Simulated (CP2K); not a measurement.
**C2H5AlO (SMILES [CH3][Al]1[CH2][O]1) at PBE0/TZV2P-MOLOPT-PBE0-GTH (core potential)**

What is the energy change on altering one bond length of C2H5AlO at PBE0/TZV2P-MOLOPT-PBE0-GTH (core potential)? 

The calculation is run with CP2K 2026.2.

**1. The molecule**

C2H5AlO: 9 atoms, total charge 0, spin state singlet. As SMILES, `[CH3][Al]1[CH2][O]1`. Geometry: relaxed at PBE0-D4/def2-TZVP.

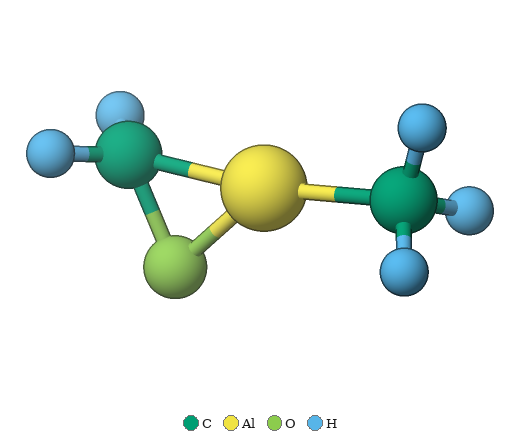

Viewed from a chosen angle; carbon teal, aluminium yellow, oxygen green, hydrogen blue.

**2. A single-point energy at PBE0/TZV2P-MOLOPT-PBE0-GTH (core potential)**

Contents of molecule.xyz:

```xyz
9

C     -0.670900     1.320200    -1.081500
Al     0.051300    -0.076700     0.044200
C      0.678700    -1.280200     1.349300
O      0.789300    -1.609500    -0.097900
H      0.039700     1.575000    -1.872100
H     -0.900200     2.226000    -0.517500
H     -1.591200     0.976800    -1.562100
H      0.038500    -1.980500     1.887700
H      1.653200    -1.197400     1.832800
```

Contents of qs.inp:

```
&GLOBAL
  PROJECT qs
  RUN_TYPE ENERGY
  PRINT_LEVEL MEDIUM
&END GLOBAL
&FORCE_EVAL
  METHOD Quickstep
  &DFT
    BASIS_SET_FILE_NAME BASIS_MOLOPT_UZH
    BASIS_SET_FILE_NAME BASIS_ADMM_UZH
    POTENTIAL_FILE_NAME POTENTIAL_UZH
    &QS
      METHOD GPW
      EPS_DEFAULT 1.0E-10
    &END QS
    &MGRID
      CUTOFF 400
      REL_CUTOFF 50
      NGRIDS 4
    &END MGRID
    &POISSON
      PERIODIC NONE
      POISSON_SOLVER MULTIPOLE
    &END POISSON
    &SCF
      SCF_GUESS ATOMIC
      EPS_SCF 1.0E-06
      MAX_SCF 50
      &OT
        MINIMIZER CG
        PRECONDITIONER FULL_ALL
      &END OT
      &OUTER_SCF
        EPS_SCF 1.0E-06
        MAX_SCF 5
      &END OUTER_SCF
    &END SCF
    &XC
      &XC_FUNCTIONAL
        &PBE
          SCALE_X 0.75
          SCALE_C 1.0
        &END PBE
      &END XC_FUNCTIONAL
      &HF
        FRACTION 0.25
        &SCREENING
          EPS_SCHWARZ 1.0E-09
        &END SCREENING
        &MEMORY
          MAX_MEMORY 1050
        &END MEMORY
      &END HF
    &END XC
    &AUXILIARY_DENSITY_MATRIX_METHOD
      ADMM_TYPE ADMMS
      EXCH_CORRECTION_FUNC PBEX
    &END AUXILIARY_DENSITY_MATRIX_METHOD
    &PRINT
      &MOMENTS
        PERIODIC F
        REFERENCE COM
        MAX_MOMENT 1
      &END MOMENTS
      &MO_CUBES
        NLUMO 1
        NHOMO -1
        WRITE_CUBE F
      &END MO_CUBES
      &HIRSHFELD OFF
      &END HIRSHFELD
    &END PRINT
  &END DFT
  &SUBSYS
    &CELL
      ABC 10.2 11.2 10.8
      PERIODIC NONE
    &END CELL
    &TOPOLOGY
      COORD_FILE_NAME molecule.xyz
      COORD_FILE_FORMAT XYZ
      &CENTER_COORDINATES
      &END CENTER_COORDINATES
    &END TOPOLOGY
    &KIND C
      BASIS_SET ORB TZV2P-MOLOPT-PBE0-GTH-q4
      BASIS_SET AUX_FIT admm-tzp-q4
      POTENTIAL GTH-PBE0-q4
    &END KIND
    &KIND Al
      BASIS_SET ORB TZV2P-MOLOPT-PBE0-GTH-q3
      BASIS_SET AUX_FIT admm-tzp-q3
      POTENTIAL GTH-PBE0-q3
    &END KIND
    &KIND O
      BASIS_SET ORB TZV2P-MOLOPT-PBE0-GTH-q6
      BASIS_SET AUX_FIT admm-tzp-q6
      POTENTIAL GTH-PBE0-q6
    &END KIND
    &KIND H
      BASIS_SET ORB TZV2P-MOLOPT-PBE0-GTH-q1
      BASIS_SET AUX_FIT admm-tzp-q1
      POTENTIAL GTH-PBE0-q1
    &END KIND
  &END SUBSYS
&END FORCE_EVAL
```

Command:

```console
$ OMP_NUM_THREADS=1 cp2k.psmp qs.inp > qs.out
```

Output:

```text
CP2K| version string:                                       CP2K version 2026.2
[...]
 GLOBAL| Method name                                                        CP2K
[...]
 GLOBAL| Run type                                                         ENERGY
[...]
 DFT| Spin restricted Kohn-Sham (RKS) calculation                            RKS
 DFT| Multiplicity                                                             1
[...]
 DFT| Charge                                                                   0
[...]
 FUNCTIONAL| PBE:
 QS| Method:                                                                 GPW
[...]
 QS| Density cutoff [a.u.]:                                                200.0
[...]
 QS| Relative density cutoff [a.u.]:                                        25.0
[...]
                             - Atoms:                                          9
[...]
                             - Spherical basis functions:                    186
[...]
 Number of electrons:                                                         22
[...]
     1 OT CG       0.15E+00    4.2     0.11474319       -29.9849437274 -3.00E+01
[...]
    25 OT CG       0.11E+00    2.9     0.00000092       -32.3819073888 -2.10E-10
  *** SCF run converged in    25 steps ***
[...]
  Overlap energy of the core charge distribution:               0.00000168309063
  Self energy of the core charge distribution:                -80.23784172875887
  Core Hamiltonian energy:                                     23.72895902321149
  Hartree energy:                                              33.67350096530834
  Exchange-correlation energy:                                 -7.35758091271096
  Hartree-Fock Exchange energy:                                -2.18894641897381
  Total energy:                                               -32.38190738883317
[...]
                     Mulliken Population Analysis
 #  Atom  Element  Kind  Atomic population                           Net charge
       1     C        1          4.373560                             -0.373560
       2     Al       2          2.331167                              0.668833
       3     C        1          4.150699                             -0.150699
       4     O        3          6.492545                             -0.492545
       5     H        4          0.921724                              0.078276
       6     H        4          0.924066                              0.075934
       7     H        4          0.923290                              0.076710
       8     H        4          0.941671                              0.058329
       9     H        4          0.941277                              0.058723
 # Total charge                             22.000000                  0.000000
[...]
  Dipole moment [Debye]
    X= -0.1474213E+01 Y=  0.3019189E+01 Z= -0.2874815E+00  Total=      3.3721585
[...]
 WARNING : did not converge in ot_eigensolver
 number of iterations          299  exceeded maximum
 current gradient / target gradient   9.2287820869864248E-005  /    1.0000000000000001E-005
[...]
 HOMO - LUMO gap [eV] :    5.721831
 ENERGY| Total FORCE_EVAL ( QS ) energy [hartree]            -32.381907388833170
[...]
```

Run time: 1.9 min. Hardware: 1 thread of Arm Neoverse V2, shared host; peak memory 1.1 GiB.

**3. The distorted shape at the same level**

Contents of molecule.inp:

```
&global
  project_name molecule
  run_type ENERGY
  print_level MEDIUM
&end global
&force_eval
  method Quickstep
  &dft
    basis_set_file_name BASIS_MOLOPT_UZH
    basis_set_file_name BASIS_ADMM_UZH
    potential_file_name POTENTIAL_UZH
    &qs
      method GPW
      eps_default 1.0E-10
    &end qs
    &mgrid
      cutoff 400
      rel_cutoff 50
      ngrids 4
    &end mgrid
    &poisson
      periodic NONE
      poisson_solver MULTIPOLE
    &end poisson
    # self-consistent field
    &scf
      scf_guess ATOMIC
      eps_scf 1.0E-06
      max_scf 80
      added_mos 5
      &diagonalization
        algorithm STANDARD
      &end diagonalization
      &mixing
        method DIRECT_P_MIXING
        alpha 0.4
      &end mixing
    &end scf
    &xc
      &xc_functional
        &pbe
          scale_x 0.75
          scale_c 1.0
        &end pbe
      &end xc_functional
      # exact exchange
      &hf
        fraction 0.25
        &screening
          eps_schwarz 1.0E-09
        &end screening
        &memory
          max_memory 1050
        &end memory
      &end hf
    &end xc
    &auxiliary_density_matrix_method
      admm_type ADMMS
      exch_correction_func PBEX
    &end auxiliary_density_matrix_method
    &print
      &moments
        periodic F
        reference COM
        max_moment 1
      &end moments
      &mo ON
        energies T
        occupation_numbers T
        ndigits 6
        &each
          qs_scf 0
        &end each
        add_last NUMERIC
      &end mo
      &hirshfeld OFF
      &end hirshfeld
    &end print
  &end dft
  &subsys
    # box in angstrom
    &cell
      abc 10.2 11.7 10.8
      periodic NONE
    &end cell
    &coord
      C     -0.556249     0.867297    -1.363502
      Al     0.165951    -0.529603    -0.237802
      C      0.793351    -1.733103     1.067298
      O      0.903951    -2.062403    -0.379902
      H      0.154351     1.122097    -2.154102
      H     -0.900200     2.226000    -0.517500
      H     -1.476549     0.523897    -1.844102
      H      0.153151    -2.433403     1.605698
      H      1.767851    -1.650303     1.550798
    &end coord
    &topology
      &center_coordinates
      &end center_coordinates
    &end topology
    &kind C
      basis_set ORB TZV2P-MOLOPT-PBE0-GTH-q4
      basis_set AUX_FIT admm-tzp-q4
      potential GTH-PBE0-q4
    &end kind
    &kind Al
      basis_set ORB TZV2P-MOLOPT-PBE0-GTH-q3
      basis_set AUX_FIT admm-tzp-q3
      potential GTH-PBE0-q3
    &end kind
    &kind O
      basis_set ORB TZV2P-MOLOPT-PBE0-GTH-q6
      basis_set AUX_FIT admm-tzp-q6
      potential GTH-PBE0-q6
    &end kind
    &kind H
      basis_set ORB TZV2P-MOLOPT-PBE0-GTH-q1
      basis_set AUX_FIT admm-tzp-q1
      potential GTH-PBE0-q1
    &end kind
  &end subsys
&end force_eval
```

Command:

```console
$ OMP_NUM_THREADS=1 cp2k.psmp -i molecule.inp -o molecule.out
```

Output, shortened:

```text
CP2K| version string:                                       CP2K version 2026.2
[...]
 GLOBAL| Method name                                                        CP2K
[...]
 GLOBAL| Run type                                                         ENERGY
[...]
 DFT| Spin restricted Kohn-Sham (RKS) calculation                            RKS
 DFT| Multiplicity                                                             1
[...]
 DFT| Charge                                                                   0
[...]
 FUNCTIONAL| PBE:
 QS| Method:                                                                 GPW
[...]
 QS| Density cutoff [a.u.]:                                                200.0
[...]
 QS| Relative density cutoff [a.u.]:                                        25.0
[...]
                             - Atoms:                                          9
[...]
                             - Spherical basis functions:                    186
[...]
 Number of electrons:                                                         22
[...]
     1 P_Mix/Diag. 0.40E+00    4.4     1.24272352       -30.0055135235 -3.00E+01
[...]
    17 DIIS/Diag.  0.73E-06    2.8     0.00000055       -32.3050252086 -2.31E-11
  *** SCF run converged in    17 steps ***
[...]
  Overlap energy of the core charge distribution:               0.00000134245116
  Self energy of the core charge distribution:                -80.23784172875887
  Core Hamiltonian energy:                                     23.41223294000665
  Hartree energy:                                              33.93343591546612
  Exchange-correlation energy:                                 -7.25998529852996
  Hartree-Fock Exchange energy:                                -2.15286837924486
  Total energy:                                               -32.30502520860976
[...]
                     Mulliken Population Analysis
 #  Atom  Element  Kind  Atomic population                           Net charge
       1     C        1          4.418445                             -0.418445
       2     Al       2          2.334533                              0.665467
       3     C        1          4.151663                             -0.151663
[...]
  Dipole moment [Debye]
    X= -0.1396602E+01 Y=  0.2757833E+01 Z= -0.4023610E+00  Total=      3.1173761
 ENERGY| Total FORCE_EVAL ( QS ) energy [hartree]            -32.305025208609756
[...]
```

It took 53 s on 1 thread of Arm Neoverse V2, shared host; peak memory 1.2 GiB.

**4. Summary of results**

Level: PBE0/TZV2P-MOLOPT-PBE0-GTH (core potential).

| quantity | value |
| --- | --- |
| first shape: total energy | -32.38191 Eh |
| first shape: dipole moment | 3.37 D |
| first shape: HOMO energy | -6.20 eV |
| first shape: LUMO energy | -0.48 eV |
| first shape: HOMO–LUMO gap | 5.72 eV |
| distorted shape: total energy | -32.30503 Eh |
| distorted shape: dipole moment | 3.12 D |
| distorted shape: HOMO energy | -6.24 eV |
| distorted shape: LUMO energy | -1.07 eV |
| distorted shape: HOMO–LUMO gap | 5.17 eV |
| energy change with the C1–H6 bond stretched from 1.091 to 1.637 Å | 2.092 eV |

In words: With the C1–H6 bond stretched from 1.091 to 1.637 Å the energy rises by 2.09 eV (48 kcal/mol).
